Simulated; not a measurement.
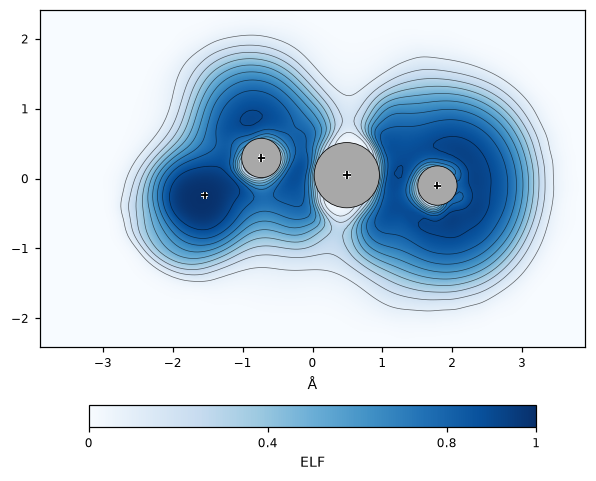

The ELF on a plane through atoms (crosses mark nuclei in the plane; grey discs cover the cores).

All numbers below come from UKS PBE0-D4/def2-TZVP.

Candidates:
A. BHO2 (charge +1, doublet)
B. Ge3H (doublet)
C. GaH2···CF3 (charge +1, doublet)

Which candidate gave the map?

Answer. Candidate A: BHO2 on the molecular plane, which holds B, O and H. B–O (1.25 Å): the ELF peaks at about 0.90 between the atoms; a polar covalent bond. O–H (0.97 Å): the ELF climbs to about 1 towards the hydrogen, as it does in any bond to H (a covalent bond by its length).

Timing: 3 timed runs behind this (PBE0-D4/def2-TZVP single point; inputs of 4 to 7 atoms) took 1.1 to 5.5 s of wall time each, on 4 threads of Arm Neoverse V1 or Arm Neoverse V2. The hosts were shared, and the program was a development build.
